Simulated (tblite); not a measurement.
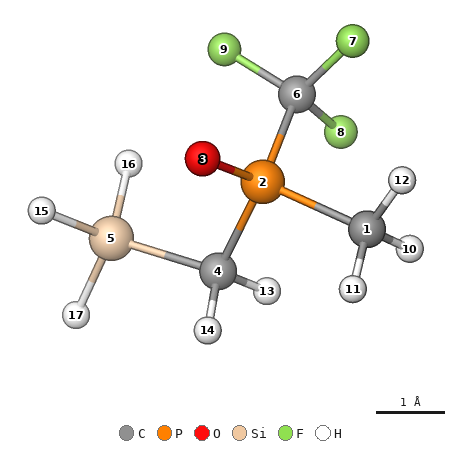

Starting structure of C3H8F3OPSi. The picture is a ball-and-stick view, seen at a tilt.

Level of theory: GFN2-xTB geometry optimisation, gas phase (tblite).

```xyz
17

C     1.9762   -0.9831    0.1254
P     0.5611    0.0014    0.6784
O     0.4847   -0.0624    2.1972
C    -0.8173   -0.8147   -0.1124
Si   -2.3943    0.0332    0.2748
C     0.8086    1.5560   -0.0572
F     2.0454    1.9720    0.2666
F     0.7104    1.3753   -1.3732
F    -0.1158    2.3940    0.3990
H     2.0221   -0.9832   -0.9614
H     1.8677   -2.0157    0.4681
H     2.8961   -0.5722    0.5248
H    -0.6498   -0.8587   -1.1743
H    -0.8503   -1.8597    0.2439
H    -2.6771    0.1226    1.7206
H    -2.3642    1.3972   -0.3049
H    -3.5106   -0.6899   -0.3790
```

Question: Where does the relaxation end?

Answer: H15 moves most after the best rigid fit: 0.48 Å. Largest moves by element: H 0.48 Å, P 0.24 Å, F 0.24 Å, Si 0.14 Å, C 0.12 Å, O 0.11 Å. Near-neighbour distances that change, for instance: P2–C6 1.738 → 1.888 Å, C4–Si5 1.832 → 1.917 Å, P2–O3 1.522 → 1.461 Å, P2–C4 1.786 → 1.808 Å. Among the angles between lasting bonds that change: O3–P2–C6 117.8° → 110.2°, P2–C6–F8 106.6° → 113.9°, C1–P2–C4 102.7° → 109.5°. Over 109 geometry steps the energy falls by 77.7 kJ/mol. The run took 0.71 s on 1 thread of Intel(R) Xeon(R) 6975P-C, on a shared host.

Step by step:

```json
{"step": "0", "E − E(0), kJ/mol": "0.00"}
{"step": "1", "E − E(0), kJ/mol": "-40.40"}
{"step": "2", "E − E(0), kJ/mol": "-61.08"}
{"step": "3", "E − E(0), kJ/mol": "-67.44"}
{"step": "4", "E − E(0), kJ/mol": "-71.33"}
{"step": "5", "E − E(0), kJ/mol": "-72.14"}
{"step": "6", "E − E(0), kJ/mol": "-73.13"}
{"step": "7", "E − E(0), kJ/mol": "-73.93"}
{"step": "8", "E − E(0), kJ/mol": "-74.73"}
{"step": "9", "E − E(0), kJ/mol": "-75.12"}
{"step": "10", "E − E(0), kJ/mol": "-75.31"}
{"step": "15", "E − E(0), kJ/mol": "-76.02"}
{"step": "20", "E − E(0), kJ/mol": "-76.57"}
{"step": "26", "E − E(0), kJ/mol": "-76.78"}
{"step": "31", "E − E(0), kJ/mol": "-76.87"}
{"step": "36", "E − E(0), kJ/mol": "-76.95"}
{"step": "41", "E − E(0), kJ/mol": "-77.06"}
{"step": "46", "E − E(0), kJ/mol": "-77.13"}
{"step": "52", "E − E(0), kJ/mol": "-77.16"}
{"step": "57", "E − E(0), kJ/mol": "-77.20"}
{"step": "62", "E − E(0), kJ/mol": "-77.23"}
{"step": "67", "E − E(0), kJ/mol": "-77.25"}
{"step": "73", "E − E(0), kJ/mol": "-77.29"}
{"step": "78", "E − E(0), kJ/mol": "-77.33"}
{"step": "83", "E − E(0), kJ/mol": "-77.39"}
{"step": "88", "E − E(0), kJ/mol": "-77.45"}
{"step": "93", "E − E(0), kJ/mol": "-77.52"}
{"step": "99", "E − E(0), kJ/mol": "-77.57"}
{"step": "104", "E − E(0), kJ/mol": "-77.64"}
{"step": "109", "E − E(0), kJ/mol": "-77.67"}
```

Final geometry:

```xyz
17

C     2.0829   -1.0089    0.0998
P     0.5558   -0.2323    0.7379
O     0.4553   -0.1705    2.1941
C    -0.8750   -0.8956   -0.1465
Si   -2.4350    0.1552    0.2248
C     0.7420    1.5053    0.0242
F     1.9650    1.9835    0.2856
F     0.5806    1.5664   -1.3074
F    -0.1413    2.3514    0.5609
H     2.1647   -0.9261   -0.9809
H     2.0683   -2.0581    0.3928
H     2.9325   -0.5242    0.5807
H    -0.6619   -0.9512   -1.2119
H    -1.0020   -1.9091    0.2361
H    -2.4626    0.5395    1.6295
H    -2.4196    1.3114   -0.6708
H    -3.5568   -0.7246   -0.1125
```

The end point in the same view:

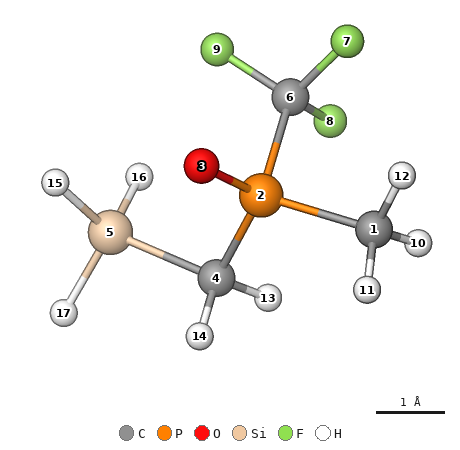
